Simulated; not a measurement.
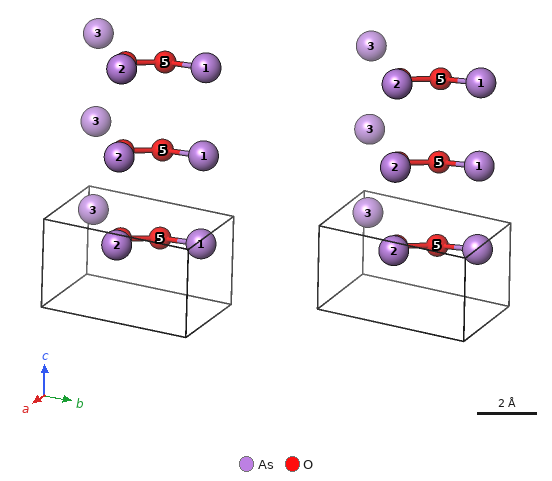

Two geometries of solid As₃O₂ (built on the random type) (coarse preliminary run), drawn at one scale. One is the start of a relaxation, the other its converged end. The picture is a ball-and-stick view of the cell of the calculation, repeated 1 × 1 × 3 with one cell outlined, seen slightly off an axis.

Theory: DFT PBE, scalar-relativistic, plane waves, PAW. Settings: plane-wave cutoff 420 eV; k-point mesh 4 × 4 × 6; occupations gaussian; smearing width 0.1 eV; no spin polarisation; cell and atoms relaxed; force threshold 0.04 eV/Å; at most 70 steps.

Q: Which geometry has the lower energy?

A: The right one is the relaxed one. Case: random cell with space group Cm (No. 8). After 6 accepted moves (9 points after the start) the energy has fallen by 32.4 meV per atom. The largest force component goes from 0.55 to 0.023 eV/Å. The pressure goes from 0.49 to −0.08 GPa. The line search rejected the trial steps at points 2, 4 of the run. The SCF was repeated once at an unchanged geometry on a basis and grid sized afresh for the cell, which shifted the energy by 0.6 meV per atom at most. The atom that moves furthest relative to the cell is an As atom (0.086 Å along [−1 −1 0]). By element the largest moves are As 0.086 Å, O 0.062 Å. The drawn cell changes as follows: a = b 5.781 → 5.877 Å (+1.7 %), c 3.036 → 2.867 Å (−5.6 %), α 96.0° → 97.5°, β 96.0° → 97.5°, γ 74.9° → 74.2°; the volume changes by −3.2 %. Near-neighbour distances that change, for instance: As–As 2.425 → 2.528 Å, O–O 1.459 → 1.502 Å, As–O 1.874 → 1.867 Å. Bond angles that change, for instance: As–As–As 107.3° → 104.1°, As–As–O 80.1° → 77.5°. The space group stays Cm (No. 8).

Timing: the PBE cell relaxation behind this (5 atoms in its input) needed 1.8 min of wall time on one thread (processor not recorded). The program was a development build.
